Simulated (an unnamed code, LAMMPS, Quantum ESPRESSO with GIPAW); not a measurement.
# Si15H4O28: predicting 29Si, 1H and 17O parameters site by site

The model is an amorphous silica with Si-H groups of 47 atoms, Si15H4O28, relaxed by DFT.

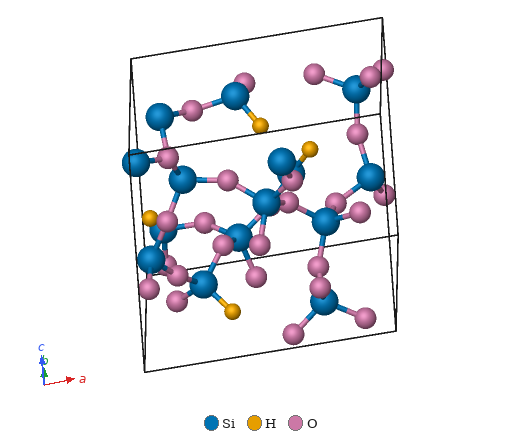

The relaxed model (silicon blue, hydrogen orange, oxygen pink). Bonds to atoms that aren't drawn are left out.

```csv
atom,surroundings,further,mean bond (Å),bridge angle (°)
Si1,Q4,next 4 Si,1.633,136
Si2,Q4,next 4 Si,1.614,159
Si3,Q4,next 4 Si,1.636,132
Si4,Q4,next 4 Si,1.620,149
Si5,Q4,next 4 Si,1.632,138
Si6,HSiO3,next 3 Si,1.634,144
Si7,Q4,next 4 Si,1.629,138
Si8,Q4,next 4 Si,1.615,148
Si9,Q4,next 4 Si,1.627,142
Si10,HSiO3,next 3 Si,1.644,146
Si11,Q4,next 4 Si,1.624,141
Si12,HSiO3,next 3 Si,1.636,136
Si13,Q4,next 4 Si,1.632,142
Si14,HSiO3,next 3 Si,1.644,138
Si15,Q4,next 4 Si,1.633,140
H16,H on Si,-,-,-
H17,H on Si,-,-,-
H18,H on Si,-,-,-
H19,H on Si,-,-,-
O20,bridging Si-O-Si,-,1.627,150
O21,bridging Si-O-Si,-,1.624,140
O22,bridging Si-O-Si,-,1.637,133
O23,bridging Si-O-Si,-,1.648,125
O24,bridging Si-O-Si,-,1.620,151
O25,bridging Si-O-Si,-,1.642,145
O26,bridging Si-O-Si,-,1.652,127
O27,bridging Si-O-Si,-,1.625,136
O28,bridging Si-O-Si,-,1.624,160
O29,bridging Si-O-Si,-,1.632,127
O30,bridging Si-O-Si,-,1.609,161
O31,bridging Si-O-Si,-,1.635,131
O32,bridging Si-O-Si,-,1.622,147
O33,bridging Si-O-Si,-,1.632,137
O34,bridging Si-O-Si,-,1.623,170
O35,bridging Si-O-Si,-,1.635,129
O36,bridging Si-O-Si,-,1.604,154
O37,bridging Si-O-Si,-,1.639,125
O38,bridging Si-O-Si,-,1.632,146
O39,bridging Si-O-Si,-,1.623,139
O40,bridging Si-O-Si,-,1.646,142
O41,bridging Si-O-Si,-,1.638,140
O42,bridging Si-O-Si,-,1.626,149
O43,bridging Si-O-Si,-,1.634,132
O44,bridging Si-O-Si,-,1.641,134
O45,bridging Si-O-Si,-,1.619,147
O46,bridging Si-O-Si,-,1.617,149
O47,bridging Si-O-Si,-,1.623,151
```

Q: Estimate the NMR parameters of these atoms (PBE; GIPAW shieldings, PAW field gradients).

Shifts follow from reference lines fitted to measured solids with this functional and these files. 17O: δ = (263.5 − σ) / 1.182, zero at liquid water, fitted to 7 measured sites in Al2O3, Li2SO4·H2O, MgO, Na2Si2O5 and SiO2, with a scatter of 5.0 ppm (standard error over the points kept). Those crystals were relaxed in atoms and cell by the unnamed code on the PAW set used for this model (soft_1). The σ that goes into the line is σ_iso plus the shape term of a spherical sample, 6.5 ppm here. No line is used for 1H: its fit to 5 measured sites scatters by 1.0 ppm, over our bar.

σ_iso holds no macroscopic shape term. C_Q is for 2H and 17O.

```csv
atom,σ_iso (ppm),span (ppm),δ_iso (ppm),C_Q (MHz),η_Q
Si1,425.3,22.5,-,-,-
Si2,447.9,14.8,-,-,-
Si3,419.8,23.5,-,-,-
Si4,439.5,8.8,-,-,-
Si5,426.3,23.9,-,-,-
Si6,405.4,34.5,-,-,-
Si7,427.1,39.8,-,-,-
Si8,436.7,9.1,-,-,-
Si9,430.7,34.4,-,-,-
Si10,403.7,26.0,-,-,-
Si11,430.8,25.2,-,-,-
Si12,397.1,14.5,-,-,-
Si13,431.6,14.8,-,-,-
Si14,397.3,8.8,-,-,-
Si15,430.0,24.3,-,-,-
H16,18.72,4.8,-,0.098,0.01
H17,19.04,5.1,-,0.095,0.02
H18,19.34,6.0,-,0.095,0.01
H19,18.80,8.0,-,0.100,0.04
O20,202.5,-,46.1,-6.18,0.09
O21,196.1,-,51.5,-5.86,0.29
O22,207.6,-,41.8,-6.01,0.37
O23,186.9,-,59.3,-5.49,0.46
O24,213.5,-,36.8,-6.38,0.18
O25,199.7,-,48.5,-6.41,0.19
O26,181.2,-,64.1,-5.50,0.39
O27,203.2,-,45.5,-5.71,0.36
O28,192.6,-,54.5,-6.50,0.08
O29,193.8,-,53.4,-5.31,0.53
O30,219.2,-,32.0,-6.58,0.04
O31,194.3,-,53.0,-5.66,0.44
O32,205.8,-,43.3,-6.11,0.18
O33,184.6,-,61.2,-5.73,0.38
O34,203.6,-,45.2,-6.61,0.01
O35,197.8,-,50.1,-5.64,0.49
O36,214.6,-,35.8,-6.16,0.11
O37,183.7,-,62.0,-5.09,0.42
O38,185.2,-,60.7,-5.82,0.17
O39,213.6,-,36.7,-5.93,0.32
O40,185.2,-,60.8,-6.13,0.18
O41,181.4,-,64.0,-5.86,0.24
O42,206.3,-,42.9,-6.28,0.15
O43,197.0,-,50.7,-5.72,0.24
O44,209.7,-,40.0,-6.30,0.34
O45,205.4,-,43.6,-6.14,0.09
O46,201.1,-,47.3,-5.94,0.14
O47,201.9,-,46.6,-6.19,0.17
```

Over the 11 sites of class Q4, σ_iso rises with the mean bridging angle, by 1.0 ppm for each degree (correlation +0.99). The shares of structural units belong to this one small cell, cooled at 100 K/ps, and are not those of a real glass. The Si-H groups were made from Si-F groups after the quench, so their surroundings are those of a fluorinated melt. In tests on four oxide crystals this set-up gave field gradients 4 to 9 % above those of a second PAW code at oxygen, and 6 % below at Al in corundum. Shieldings of H without the shape term lie 6.5 ppm below those of a spherical sample. Hydrogen's values are less sure: it is a fixed classical nucleus here, and the bulk susceptibility matters on its narrow scale. The response used a single k-point, (¼, ¼, ¼). In tests on three oxide cells of about 25 atoms that left errors of 1 to 3.5 ppm on Si and Al, under 1 ppm on B, Li and H and 5 to 12 ppm on O (r.m.s., against a shifted 2×2×2 mesh); other nuclei were not tested. Spans missed by up to 10 ppm on Si and Al and by tens of ppm on O, so none are given for anions.

Wall times in the study that this comes from, which may hold more runs than are used here (PBE, Si15H4O28, 47 atoms), on shared hosts:

| program | run | k-mesh | cutoff | hardware | wall time |
| --- | --- | --- | --- | --- | --- |
| unnamed code | SCF and fields at the nuclei | 2×2×2 | 420 eV | 5 threads of Intel Xeon at 2.30GHz | 22 s |

Each time is that of one step. Some steps read the files of earlier runs, which need not all be listed here.

[Logs are printed without paths, hosts, clocks, repeated set-up lines and the standing remarks that a program may print on its own settings, such as how far it seeks lower states.]

[Hosts, paths, dates, database ids (printed as entryN), source tags and the programs' standing remarks are cut or masked in the printed files.]

[Where a shifted k mesh is named, it is that of the shielding runs; field gradients and relaxations by the unnamed code can have run on the unshifted mesh.]

[This study's Quantum ESPRESSO runs used a patched development version (8.0dev).]
